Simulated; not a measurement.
C₃H₄O: several calculations on one system

**1. Relaxation**

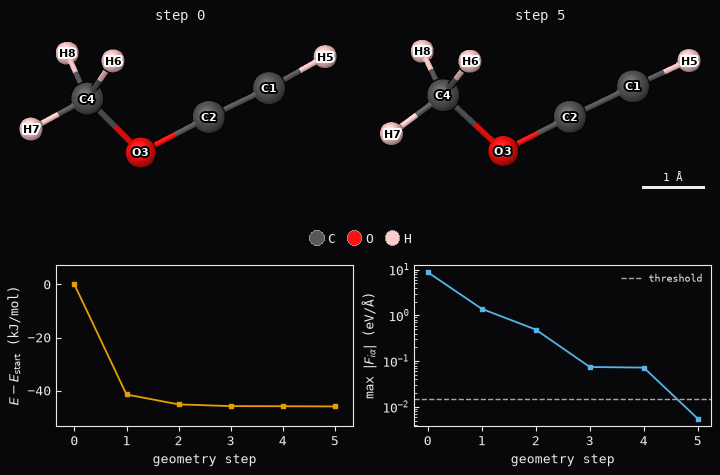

First and last geometry of a relaxation of C3H4O, with the history of the run. Style: ball-and-stick. Shown from a free direction.

The run was meant to prepare an end point of a later path (torsion) calculation, from a guessed geometry; whether the relaxed structure still is that end point isn't judged here.

Level of theory: RKS r2SCAN/def2-SVP. Settings: no spin polarisation; force threshold 0.015 eV/Å; at most 40 steps.

Question: Did the run converge, and what did it change?

Answer: It converged. The atom that moves furthest after the best rigid fit is H5 (0.094 Å). By element the largest moves are H 0.094 Å, C 0.085 Å, O 0.052 Å. Some distances before and after: O3–C4 1.356 → 1.436 Å, C1–C2 1.149 → 1.215 Å, C1–H5 1.120 → 1.072 Å, C4–H8 1.129 → 1.101 Å. Bond angles that change, for instance: O3–C4–H7 112.1° → 106.2°, O3–C4–H6 115.3° → 110.2°, H6–C4–H8 105.8° → 109.8°. Over 5 geometry steps the energy falls by 46.0 kJ/mol. Largest force component: 8.8 eV/Å at the start, 0.0055 eV/Å at the end.

**2. Relaxation**

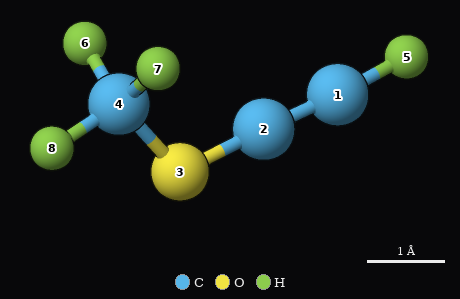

This is the input geometry for a relaxation of C3H4O. A ball-and-stick model, seen at a tilt.

The run was meant to prepare an end point of a later path (torsion) calculation, from a guessed geometry; whether the relaxed structure still is that end point isn't judged here.

Computed with an electronic-structure code, RKS r2SCAN/def2-SVP.

The input:
```yaml
crystal:
  periodic: [false, false, false]
  atoms:
    - { symbol: C, position_ang: [0.3177, 1.5482, -1.2725] }
    - { symbol: C, position_ang: [0.482, 0.5281, -0.7701] }
    - { symbol: O, position_ang: [0.706, -0.6475, -0.2212] }
    - { symbol: C, position_ang: [-0.1514, -0.9327, 0.7902] }
    - { symbol: H, position_ang: [0.0849, 2.5272, -1.7631] }
    - { symbol: H, position_ang: [-1.20624, -1.04964, 0.49445] }
    - { symbol: H, position_ang: [-0.0858, -0.20216, 1.60327] }
    - { symbol: H, position_ang: [0.15455, -1.92539, 1.23355] }
basis:
  gaussian: { orbitals: def2-SVP }
hamiltonian:
  xc: r2scan
relax:
  f_tol: 0.015
  max_steps: 40
```

Run as
```bash
dft run input.yaml --threads 1 --pin off --max-ram 2048MiB --backend cpu --events-out ev --progress --plain --runs-dir out
```

Where does the relaxation end?

Answer. After 6 accepted moves (7 points after the start) the energy has fallen by 0.452 eV. The largest force component goes from 8.8 to 0.0022 eV/Å. The line search rejected the trial step at point 5 of the run, counted from 0. The atom that moves furthest after the best rigid fit is C4 (0.078 Å). By element the largest moves are C 0.078 Å, H 0.067 Å, O 0.029 Å. Some distances before and after: O3–C4 1.356 → 1.436 Å, C1–C2 1.149 → 1.215 Å, C1–H5 1.120 → 1.072 Å, C4–H8 1.129 → 1.096 Å. Bond angles that change, for instance: O3–C4–H6 115.3° → 110.2°, H6–C4–H8 105.8° → 110.2°, C2–C1–H5 176.2° → 179.1°.

History of the run:

| step | E − E(0), eV | largest force component, eV/Å | note |
| --- | --- | --- | --- |
| 0 | 0.0000 | 8.7807 |  |
| 1 | -0.4056 | 1.3854 |  |
| 2 | -0.4443 | 0.4502 |  |
| 3 | -0.4468 | 0.1285 |  |
| 4 | -0.4508 | 0.0865 |  |
| 5 | -0.4507 | 0.1135 | rejected |
| 6 | -0.4513 | 0.0171 |  |
| 7 | -0.4515 | 0.0022 |  |

Final geometry:

```xyz
8

C     0.2847    1.5992   -1.3183
C     0.4797    0.5275   -0.7797
O     0.7127   -0.6191   -0.2242
C    -0.1667   -0.9757    0.8539
H     0.1250    2.5410   -1.8049
H    -1.2053   -1.0400    0.4931
H    -0.0988   -0.2313    1.6626
H     0.1705   -1.9555    1.2121
```

After the run, drawn alike:

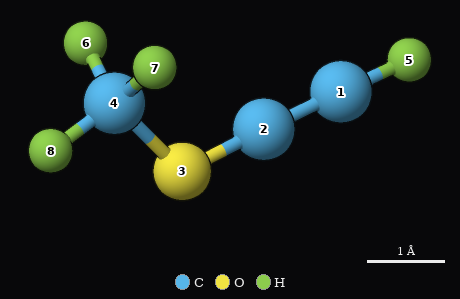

**3. Path**

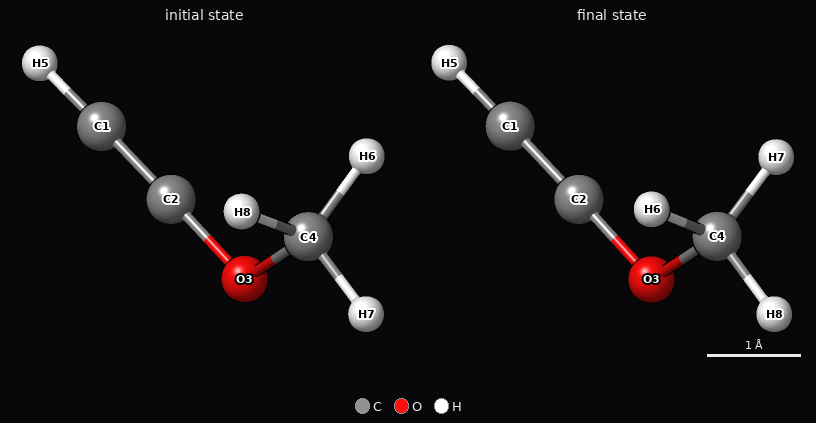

The two relaxed end points of a path for C$_{3}$H$_{4}$O. The picture is a ball-and-stick view, seen from a free direction.

Method: RKS r2SCAN/def2-SVP.

Set-up: 7 movable images; climbing image; force threshold 0.03 eV/Å; iteration limit 60.

Start:
```xyz
8

C     0.3015    1.6120   -1.3267
C     0.4860    0.5446   -0.7760
O     0.7076   -0.5972   -0.2060
C    -0.2213   -0.9648    0.8261
H     0.1526    2.5498   -1.8242
H    -0.2014   -0.2214    1.6384
H     0.1069   -1.9422    1.1994
H    -1.2397   -1.0381    0.4133
```

End:
```xyz
8

C     0.5265    1.6041   -1.2672
C     0.0232    0.5606   -0.9004
O    -0.5248   -0.5557   -0.5385
C    -0.2663   -0.9633    0.8142
H     0.9623    2.5232   -1.6058
H    -0.6565   -0.2129    1.5195
H     0.8157   -1.0953    0.9717
H    -0.7878   -1.9180    0.9508
```

What barrier does the band find between them, and by what path?

Answer. The barrier is about 5.75 kJ/mol in both directions, with image 4 at the top; the ends have the same energy. The motion is a rotation about the O3–C4 bond by about 120°. No bond forms or breaks between the ends. Among the angles between lasting bonds that change up to the highest image: O3–C4–H8 110.2° → 108.1°. The band converged in 9 iterations. The largest component of the band force went from 9.5 to 0.017 eV/Å. The climbing image converged on the top of the path. Its vibrational analysis gives one imaginary mode (165i cm⁻¹), as a transition state must have.

Energies of the converged images:

| image | path (Å) | E (kJ/mol) |
| --- | --- | --- |
| 0 | 0.00 | 0.00 |
| 1 | 0.32 | 0.80 |
| 2 | 0.65 | 2.77 |
| 3 | 0.97 | 4.87 |
| 4 | 1.29 | 5.75 |
| 5 | 1.62 | 4.79 |
| 6 | 1.94 | 2.67 |
| 7 | 2.27 | 0.73 |
| 8 | 2.59 | 0.00 |

The geometry at the top of the path:

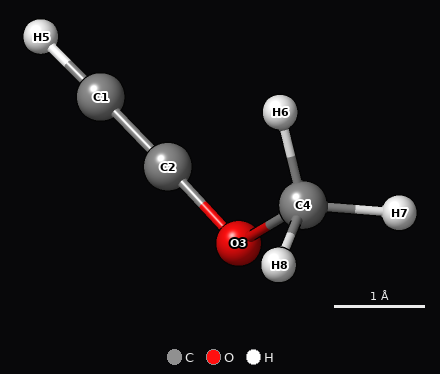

Wall time of the runs: r2SCAN/def2-SVP relaxation (2 runs, 8 atoms), 21 to 26 s each; r2SCAN/def2-SVP vibrational analysis, 84 s; r2SCAN/def2-SVP path search (8 atoms), 3.3 min. They ran on one thread of Arm Neoverse V1. Each time covers all that its run computed. The hosts were shared, and the program was a development build.
